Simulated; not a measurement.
## SnC (honeycomb multilayer): the gap up the ladder of methods

Aim: the gap of SnC (honeycomb multilayer) at several levels of theory on one structure, with the time that each takes.

Main program and level: unnamed code; density functionals, hybrids and G0W0, plane waves, PAW.

## 1. Set-up

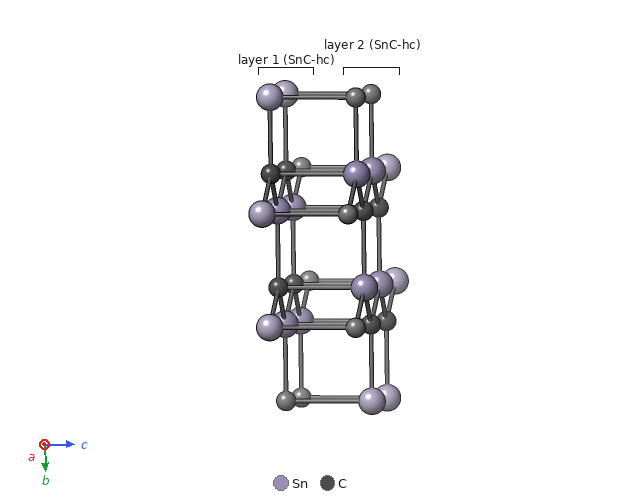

Start, viewed from the side, with the c axis across the page; tin purple, carbon dark grey. 2×2×1 cells are drawn. Some periodic images of atoms are drawn too.

The cell holds 4 atoms: 2 Sn and 2 C. Cell: a = 3.686 Å, b = 3.686 Å, c = 28.100 Å, α = 90.0°, β = 90.0°, γ = 120.0°. Regions: layer 1 (SnC-hc), 2 atoms (1 Sn and 1 C); layer 2 (SnC-hc), 2 atoms (1 Sn and 1 C). Vacuum lies along c.

The structure was relaxed with PBEsol-D3(BJ). The runs that relaxed it are not among those shown. The Coulomb interaction is cut off across the vacuum.

## 2. PBEsol on the 6×6×1 mesh

Levels along a band path, at the cheap level, show where the edges lie and whether the meshes to come will hold them.

This step: DFT, PBEsol, plane waves, PAW; PAW set soft_1.

input.yaml reads:

```yaml
crystal:
  lattice:
    - [3.6860848955, 0.0, 0.0]
    - [-1.8430424477, 3.19224316, 0.0]
    - [0.0, 0.0, 28.1]
  atoms:
    - { symbol: Sn, position: [0.3333333333, 0.6666666667, 0.4568377378] }
    - { symbol: C, position: [0.6666666667, 0.3333333333, 0.4578987507] }
    - { symbol: Sn, position: [0.6666666667, 0.3333333333, 0.5431622622] }
    - { symbol: C, position: [0.3333333333, 0.6666666667, 0.5421012493] }
  periodic: [true, true, false]
kpoints:
  mp_grid: { grid: [6, 6, 1] }
  band_path:
    path:
      - [0, 0, 0]
      - [0.5, 0, 0]
      - [0.3333333333333, 0.3333333333333, 0]
      - [0, 0, 0]
    npoints: 10
hamiltonian:
  xc: pbesol
  pseudopotentials: { kind: paw, paw: { folder: soft_1 }, xc_functional: pbe }
scf:
  occupations: { method: fermi_dirac, width: 0.02 }
  n_extra_bands: 5
output:
  eigenvalues: true
  write_density: true
  write_potential: true
  elf: true
  volumetric_format: npy
```

The run is started by

```sh
> dft run input.yaml --threads 4 --pin off --max-ram 17510MiB --backend cpu --events-out ev --progress --plain --runs-dir out
```

Numbers of over 12 decimals in the logs are rounded to 6 here.

The log of the run:

```text
scf.n_extra_bands = 5 over 18 filled bands (N_el = 36.0): the run solves 23 bands
Engine: dft, aarch64-unknown-linux-gnu
Pseudopotentials: kind: paw
Pseudopotential: Sn, paw, valence charge 14, recommended cutoff 420 eV (normal), soft_1/Sn.paw
Pseudopotential: C, paw, valence charge 4, recommended cutoff 420 eV (normal), soft_1/C.paw
Functional definition: PBEsol
  exchange = pbesol_x
  correlation = pbesol_c
Crystal: 4 atoms, lattice volume = 330.649 Å³
Basis set: ecut = 420 eV, 6477 PW (Γ)
Bands: 23, of which v1, the nominal top of the filled ones, is band 18 counted from 1 (17 counted from 0)
Symmetry: 12 space group operations
Space group: P-3m1 (ITA 164), of the structure as read, at distance tolerance 6.9e-5 Å
k-points: 7 of 36
Non-local potential: Sn, projectors of the file, l = 0: 2, l = 1: 2, l = 2: 2, l = 3: 1
Non-local potential: C, projectors of the file, l = 0: 2, l = 1: 2, l = 2: 1
PAW form: soft (Blöchl's): semilocal exchange-correlation on the pseudo side does not see the compensation charge
PAW frozen core: Sn, regenerated for the run's functional, and the local potential with it (the file was generated under x = pbe(κ = 0.804, μ = 0.219515), c = pbe(β = 0.066725))
PAW frozen core: C, regenerated for the run's functional, and the local potential with it (the file was generated under x = pbe(κ = 0.804, μ = 0.219515), c = pbe(β = 0.066725))
PAW one-centre angular grid: Sn, 590 points (default); XC on 64 Gauss nodes
PAW one-centre angular grid: C, 110 points (default); XC on 64 Gauss nodes
Initial density: superposition of atomic densities (neutral atoms: chi_scale 0, normalization atom)
Initial wavefunctions: pseudopotential atomic-orbital guess
Functional: x = pbesol(κ = 0.804, μ = 0.123457), c = pbesol(β = 0.046)
SCF iter   1: F=—  HF=-12392.389210 eV  |F-HF|=—  |Δ(HF+E_count)|=         —  Δρ=5.15e-2  dr2=1.58e1  ethr=3.10e-3  ⟨swp⟩=14.3  Hψ=1287  notcnv=0
preconditioner: auto → none  [insulator: Δε(μ)=2.102 eV  Ē_g=17.756 eV  σ=0.020 eV  W_gap=1.00  n_scr=16 (ndim 8)  ℏωp=12.3 eV  f_vac=0.741  D(μ)=0.00/eV (n_scr^D=0)  ε∞_Penn≈1.5]
SCF iter   2: F=—  HF=-12389.834493 eV  |F-HF|=—  |Δ(HF+E_count)|=    2.55e0  Δρ=3.60e-2  dr2=7.36e0  ethr=3.10e-3  ⟨swp⟩=6.4  Hψ=596  notcnv=0  defer=7
SCF iter   3: F=—  HF=-12388.226134 eV  |F-HF|=—  |Δ(HF+E_count)|=    1.61e0  Δρ=8.43e-3  dr2=3.17e-1  ethr=3.10e-3  ⟨swp⟩=4.1  Hψ=488  notcnv=0  defer=5
SCF iter   4: F=—  HF=-12388.156756 eV  |F-HF|=—  |Δ(HF+E_count)|=   6.94e-2  Δρ=4.59e-3  dr2=4.79e-2  ethr=8.82e-4  ⟨swp⟩=5.0  Hψ=429  notcnv=0  defer=5
SCF iter   5: F=—  HF=-12388.153015 eV  |F-HF|=—  |Δ(HF+E_count)|=   3.74e-3  Δρ=7.65e-4  dr2=1.04e-2  ethr=1.33e-4  ⟨swp⟩=4.7  Hψ=355  notcnv=0  defer=5
SCF iter   6: F=—  HF=-12388.150577 eV  |F-HF|=—  |Δ(HF+E_count)|=   2.44e-3  Δρ=1.97e-4  dr2=2.29e-4  ethr=2.89e-5  ⟨swp⟩=4.6  Hψ=348  notcnv=0  defer=5
SCF iter   7: F=—  HF=-12388.150606 eV  |F-HF|=—  |Δ(HF+E_count)|=   2.86e-5  Δρ=7.89e-5  dr2=1.34e-5  ethr=6.37e-7  ⟨swp⟩=3.4  Hψ=362  notcnv=0  defer=5
SCF iter   8: F=—  HF=-12388.150652 eV  |F-HF|=—  |Δ(HF+E_count)|=   4.56e-5  Δρ=3.08e-5  dr2=5.56e-6  ethr=3.73e-8  ⟨swp⟩=3.1  Hψ=352  notcnv=0  defer=5
SCF iter   9: F=—  HF=-12388.150650 eV  |F-HF|=—  |Δ(HF+E_count)|=   1.32e-6  Δρ=9.41e-6  dr2=3.25e-7  ethr=1.54e-8  ⟨swp⟩=3.1  Hψ=300  notcnv=0  defer=5
SCF iter  10: F=-12388.150650 eV  HF=-12388.150650 eV  |F-HF|=2.50e-9  |Δ(HF+E_count)|=   8.05e-8  Δρ=1.10e-6  dr2=3.96e-9  ethr=2.78e-10  ⟨swp⟩=16.4  Hψ=936  notcnv=0
SCF 1 converged in 10 iterations: F = -12388.150650 eV  dr2 = 3.96e-9
[...]
NSCF: frozen V_eff on 31 k-points
WARN: The output density's exchange-correlation potential varies sharply where the density is thin. Do not read a vacuum level from v_tot or v_xc, or from such a field of the output density. On a cell that repeats whose density bears no net charge and no dipole along the vacuum's axis use v_es (v_loc + v_h of the components); under efield.dipole_correction with no amplitude use v_es + v_field, which holds any externa [...]
SCF converged after 10 iterations
Free energy (F): -12388.150650 eV
Harris-Foulkes:  -12388.150650 eV  (|F-HF|=2.50e-9)
Internal energy: -12388.150650 eV  (E = F + TS)
E sigma→0 (E₀):  -12388.150650 eV
Fermi energy:    -3.796430 eV
--- Per-component energies (eV) ---
  E_band       = -658.824732
  E_kinetic    = 506.968477
  E_local      = -57314.991479  (includes V_loc(G=0)·N_el)
  E_nonlocal   = 342.111019
  E_hartree    = 28374.047193
  E_xc         = -340.792144
  E_vxc        = -274.018449  (∫ρ·V_xc dr)
  E_paw        = -8786.956689  (= ΣΔE_a)
  E_vpaw       = -666.986054  (= ΣTr[D̂ρ^β])
  E_aug_tail   = 0.000607  (compensation charges beyond the density's cutoff)
  E_ewald      = 24830.850485
  E_core_change = 0.611880  (= ΣΔE_core)
  E_smearing   = -0.000000  (= −TS)
  E_closure    = 0.000000  (closes the sum)
  Σ components = -12388.150650   (vs F -12388.150650, Δ=0.00e0)
--- Band table (eV; the first three rows and the last of 7) ---
  k-point 0: bands = [... 14 lower, -5.8787, -5.8787, -4.6765, -4.6765, -3.3720, -2.2080, -1.1649 (-1.1650°), -0.3549, ... 1 higher]
  k-point 1: bands = [... 14 lower, -6.6341, -6.4879, -5.1295, -4.7760, -2.0604, -1.5175 (-1.5175°), -1.3713 (-1.3713°), 0.0283, ... 1 higher]
  k-point 2: bands = [... 14 lower, -7.3954, -7.2906, -5.9038, -4.5672, -2.4461, -1.3557, -1.3110, 0.7984, ... 1 higher]
  k-point 6: bands = [... 14 lower, -9.8533, -8.0034, -5.3942, -5.3942, -0.9105, -0.9105, 1.3788, 2.0213, ... 1 higher]
  ° read free of the cell's end (the report's vacuum.weakly_bound_levels)
```

The job ended after 3 s (4 threads of Arm Neoverse V1, shared host; peak memory 0.58 GiB; 11 s of CPU time).

Numbers from this step:

```
filled bands                    : 18
gap                             : 0.8428 eV
valence top at                  : k = (0.200, 0.200, 0.000)
conduction bottom at            : Γ
least direct gap                : 1.304 eV
cell height                     : 28.1 Å
thickness between outer atoms   : 2.426 Å
ionisation potential (top face) : 4.215 eV
electron affinity (top face)    : 3.372 eV
```

The gap is indirect, with the least direct gap 0.46 eV higher.

## 3. PBEsol+SOC on the 6×6×1 mesh

Spin-orbit coupling can split or shift the edges; a non-collinear run measures by how much.

This step: DFT, PBEsol with spin-orbit coupling, plane waves, PAW; PAW set soft_1.

input.yaml reads:

```yaml
crystal:
  lattice:
    - [3.6860848955, 0.0, 0.0]
    - [-1.8430424477, 3.19224316, 0.0]
    - [0.0, 0.0, 28.1]
  atoms:
    - { symbol: Sn, position: [0.3333333333, 0.6666666667, 0.4568377378] }
    - { symbol: C, position: [0.6666666667, 0.3333333333, 0.4578987507] }
    - { symbol: Sn, position: [0.6666666667, 0.3333333333, 0.5431622622] }
    - { symbol: C, position: [0.3333333333, 0.6666666667, 0.5421012493] }
  periodic: [true, true, false]
kpoints:
  mp_grid: { grid: [6, 6, 1] }
  band_path:
    path:
      - [0.0, 0.0, 0.0]
      - [0.5, 0.0, 0.0]
      - [0.3333333333, 0.3333333333, 0.0]
      - [0.2, 0.2, 0.0]
    npoints: 1
hamiltonian:
  xc: pbesol
  pseudopotentials: { kind: paw_fr, paw: { folder: soft_1 }, xc_functional: pbe }
scf:
  occupations: { method: fermi_dirac, width: 0.02 }
  n_extra_bands: 10
magnetization:
  noncollinear: true
  spin_orbit: true
output:
  eigenvalues: true
```

The log of the run:

```text
[...]
non-collinear run that drives no moment, with spin-orbit: no starting moment large enough to seed its density (crystal.atoms[].spin), no starting occupations that ask for one, no magnetisation constraint and no magnetic field, so the semilocal B_xc is pinned to zero
Crystal: 4 atoms, lattice volume = 330.649 Å³
Basis set: ecut = 420 eV, 6477 PW (Γ)
Bands: 46, of which v1, the nominal top of the filled ones, is band 36 counted from 1 (35 counted from 0)
Symmetry: 12 space group operations + 12 with time reversal
[...]
k-points: 7 of 36
Projection manifold: j_resolved (fully-relativistic pseudo-atomic orbitals)
[...]
SCF iter   1: F=—  HF=-12396.548682 eV  |F-HF|=—  |Δ(HF+E_count)|=         —  Δρ=5.15e-2  dr2=1.57e1  dr2_m=0.00e0 (ungated)  ethr=3.10e-3  |M|=0.00e0 ∫|m|=0.00e0 μB  |m|>n=0.0e0 m-floor=0.0e0 τ_xc=0.0e0  β_m=0.30  ⟨swp⟩=14.4  Hψ=1265  notcnv=0
[...]
site 0: m = (+0.0000, +0.0000, +0.0000) μB, |m| = 0.0000 μB  (R = 0.88 Å)
  site 1: m = (+0.0000, +0.0000, +0.0000) μB, |m| = 0.0000 μB  (R = 0.88 Å)
  site 2: m = (+0.0000, +0.0000, +0.0000) μB, |m| = 0.0000 μB  (R = 0.88 Å)
  site 3: m = (+0.0000, +0.0000, +0.0000) μB, |m| = 0.0000 μB  (R = 0.88 Å)
Free energy (F): -12392.335011 eV
[...]
Internal energy: -12392.335011 eV  (E = F + TS)
E sigma→0 (E₀):  -12392.335011 eV
Fermi energy:    -3.797346 eV
[...]
--- Band table (eV; the first three rows and the last of 7) ---
  k-point 0: bands = [... 32 lower, -4.7299, -4.7299, -4.6446, -4.6446, -3.3707, -3.3707, -2.2100, -2.2100, ... 6 higher]
  k-point 1: bands = [... 32 lower, -5.1459, -5.1459, -4.7734, -4.7734, -2.0632, -2.0632, -1.5371 (-1.5371°), -1.5371 (-1.5371°), ... 6 higher]
  k-point 2: bands = [... 32 lower, -5.9170, -5.9170, -4.5684, -4.5684, -2.4498, -2.4498, -1.3815, -1.3815, ... 6 higher]
  k-point 6: bands = [... 32 lower, -5.4057, -5.4057, -5.3901, -5.3901, -0.9233, -0.9233, -0.9122, -0.9122, ... 6 higher]
  ° read free of the cell's end (the report's vacuum.weakly_bound_levels)
[key lines of the parts left out:]
SCF converged after 9 iterations
Magnetization: |M| = 0.0000 μB,  M = (+0.0000, +0.0000, +0.0000) μB
```

Wall time 12 s (4 threads); peak memory 1.2 GiB.

Numbers from this step:

| Quantity | Value |
| --- | --- |
| gap | 0.8473 eV |
| valence top at | k = (0.200, 0.200, 0.000) |
| conduction bottom at | Γ |
| least direct gap | 1.274 eV |
| cell height | 28.1 Å |
| thickness between outer atoms | 2.426 Å |
| ionisation potential (top face) | 4.218 eV |
| electron affinity (top face) | 3.371 eV |

The gap is that of PBEsol.

## 4. HSE06 on the 6×6×1 mesh

HSE06 mixes in a quarter of exact exchange at short range. Exchange couples all pairs of k points, which makes a full band path dear, so levels are read on the mesh and at chosen points.

This step: DFT, HSE06, plane waves, PAW; PAW set soft_1.

Edit input.yaml of step 3 so:

```diff
@@ -21,10 +21,7 @@
 hamiltonian:
-  xc: pbesol
-  pseudopotentials: { kind: paw_fr, paw: { folder: soft_1 }, xc_functional: pbe }
+  xc: hse06
+  pseudopotentials: { kind: paw, paw: { folder: soft_1 } }
 scf:
-  occupations: { method: fermi_dirac, width: 0.02 }
-  n_extra_bands: 10
-magnetization:
-  noncollinear: true
-  spin_orbit: true
+  occupations: { method: fixed }
+  n_extra_bands: 5
 output:
```

The log of the run:

```text
[...]
davidson cushion auto → on  (no smearing: the cushion is to keep the highest requested band from converging to the state above it; pin scf.eigensolver.cushion to override)
Crystal: 4 atoms, lattice volume = 330.649 Å³
Basis set: ecut = 420 eV, 6477 PW (Γ)
Bands: 23, of which v1, the nominal top of the filled ones, is band 18 counted from 1 (17 counted from 0)
[... 1 set-up line as in the run before ...]
[...]
k-points: 7 of 36
[...]
k-point 0: bands = [... 14 lower, -6.2834, -6.2834, -4.9717, -4.9717, -2.8378, -1.6361, -0.7581, -0.2705, ... 1 higher]
  k-point 1: bands = [... 14 lower, -7.0306, -6.9361, -5.4611, -5.0791, -1.5264, -1.0275, -0.7811, 0.2116, ... 1 higher]
  k-point 2: bands = [... 14 lower, -7.9205, -7.8358, -6.3044, -4.8589, -1.9193, -0.8105, -0.7150, 1.1292, ... 1 higher]
  k-point 6: bands = [... 14 lower, -10.5591, -8.5782, -5.7613, -5.7613, -0.3053, -0.3053, 1.8901, 2.7991, ... 1 higher]
  the weakly bound empty levels are not read free of the cell's end (exact_exchange)
[key lines of the parts left out:]
Free energy (F): -12553.713893 eV
Fermi energy:    -4.552566 eV
```

Run time: 74 s. Hardware: 4 threads; peak memory 4.3 GiB; 4.6 min of CPU time.

This step gave:

```yaml
gap: 1.683 eV
valence_top_at: k = (0.200, 0.200, 0.000)
conduction_bottom_at: Γ
least_direct_gap: 2.134 eV
ionisation_potential_top_face: 4.520 eV
electron_affinity_top_face: 2.838 eV
```

The gap stands +0.84 eV against PBEsol.

## 5. G0W0@PBEsol, 6×6×1 mesh, 393 empty bands, screening to 65 eV, PAW set soft_1 files

G0W0 replaces the xc potential by the self-energy, built once from these orbitals. Only a window of levels is corrected, while the sums run over the empty bands that the input names. This step takes PAW set soft_1 files.

This step: G0W0 on PBEsol, plane waves, PAW; PAW set soft_1.

input.yaml reads:

```yaml
crystal:
  lattice:
    - [3.6860848955, 0.0, 0.0]
    - [-1.8430424477, 3.19224316, 0.0]
    - [0.0, 0.0, 28.1]
  atoms:
    - { symbol: Sn, position: [0.3333333333, 0.6666666667, 0.4568377378] }
    - { symbol: C, position: [0.6666666667, 0.3333333333, 0.4578987507] }
    - { symbol: Sn, position: [0.6666666667, 0.3333333333, 0.5431622622] }
    - { symbol: C, position: [0.3333333333, 0.6666666667, 0.5421012493] }
  periodic: [true, true, false]
kpoints:
  mp_grid: { grid: [6, 6, 1] }
hamiltonian:
  xc: pbesol
  pseudopotentials: { kind: paw, paw: { folder: soft_1 }, xc_functional: pbe }
scf:
  occupations: { method: fixed }
  convergence: { dr2_threshold: 1.0e-10 }
gw:
  n_empty_bands: 393
  ecut_chi: 65.0
  qp_bands: [v2, c2]
  qp_kpoints: band_edges
  screening: { model: contour_deformation }
```

The log of the run:

```text
[...]
Crystal: 4 atoms, lattice volume = 330.649 Å³
Basis set: ecut = 420 eV, 6477 PW (Γ)
Bands: 22, of which v1, the nominal top of the filled ones, is band 18 counted from 1 (17 counted from 0)
[... 1 set-up line as in the run before ...]
[...]
k-points: 7 of 36
[...]
1    20     -1.5174    -9.2730    -3.9168   -13.9056  0.7206    -0.7602    -0.8016  root
[...]
6    17     -5.3941   -16.0757     1.9848   -13.8433  0.6820    -5.6455    -5.6416  root
     6    18     -5.3941   -16.0757     1.9848   -13.8433  0.6820    -5.6455    -5.6416  root
     6    19     -0.9104    -8.2385    -3.8997   -12.7221  0.6938    -0.3021    -0.3265  root
     6    20     -0.9104    -8.2385    -3.8997   -12.7221  0.6938    -0.3021    -0.3265  root
[key lines of the parts left out:]
SCF converged after 12 iterations
Free energy (F): -12388.150650 eV
Fermi energy:    -4.256573 eV
```

The job ended after 2 min (4 threads; peak memory 2.3 GiB).

Numbers from this step:

```
bands summed                                 : 411
plane waves in the screening matrix          : 427
G0W0 gap on the mesh                         : 1.708 eV
k of the valence top                         : 0.1667, 0.1667, 0
k of the conduction bottom                   : 0, 0, 0
starting gap on the mesh                     : 0.8847 eV
least direct G0W0 gap on the computed points : 2.074 eV
```

The gap on the mesh goes from 0.88 eV to 1.71 eV, a correction of +0.82 eV. Between the two edge states, bare exchange in place of the xc potential would open the gap by 5.72 eV, and correlation takes back 4.90 eV. The start differs from the 0.84 eV found before because this mesh misses an edge.

## 6. Gap and cost by level

Times are wall times on 4 threads of Arm Neoverse V1, shared host, good to a factor of about two. G0W0 rows are gaps on the mesh, lowered by the amount that the mesh misses the start's edges, a rough step that assumes the same correction there, and left as they are where G0W0 moved an edge. Each GW time includes its own self-consistent start, and the row with a band path holds that path's cost.

```
      level   mesh  empty bands, cutoff  gap (eV)  least direct gap (eV)   time
     PBEsol  6×6×1                    -      0.84                   1.30    3 s
 PBEsol+SOC  6×6×1                    -      0.85                   1.27   12 s
      HSE06  6×6×1                    -      1.68                   2.13   74 s
G0W0@PBEsol  6×6×1           393, 65 eV      1.67                      -  2 min
```

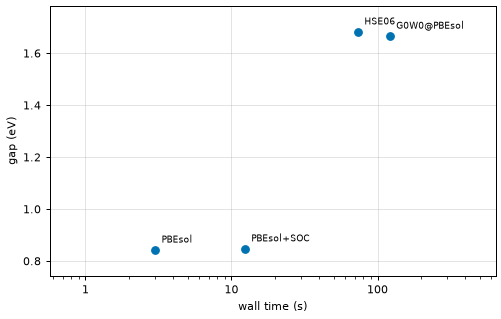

Gap against wall time for each level.

## 7. Summary of results

```yaml
pbesol: 0.84 eV
pbesol_soc: 0.85 eV
hse06: 1.68 eV
g0w0_pbesol: 1.67 eV (411 bands)
how_g0w0_is_read: gap on the mesh, lowered by the amount that the mesh misses the start's edges, a rough step that assumes the same correction there
known_limits: not at the basis limit; coarse mesh for a sheet; no spin-orbit coupling
```

In words: The lowest rung within 0.25 eV of G0W0@PBEsol is HSE06 (1.68 eV). Of the functionals, HSE06 lies nearest G0W0@PBEsol (+0.02 eV). Spin-orbit coupling changes the PBEsol gap by +0.004 eV; only rows marked SOC hold it. Bands and cutoff are finite, so the gap is not at the basis limit. The miss can reach some tenths of an eV and take either sign; the mesh is an error of its own. Here neighbouring layers have come within bonding distance, so this is no stack of separate sheets. The mesh in the plane is coarse for a sheet; gap and any exciton binding can still move on denser ones.

[Paths, hosts, dates, memory and timing lines, banners, echoed tables and standing remarks are left out of the program output.]

[Logs are printed without paths, hosts, clocks, repeated set-up lines and the standing remarks that a program may print on its own settings, such as how far it seeks lower states.]

[Runs of the session that timed out or met a known fault of the program may be left out.]

[Cells called generated may have been cut or substituted from an entry of the Crystallography Open Database or the Materials Project.]

[Hosts, paths, dates, database ids (printed as entryN), source tags and the programs' standing remarks are cut or masked in the printed files.]
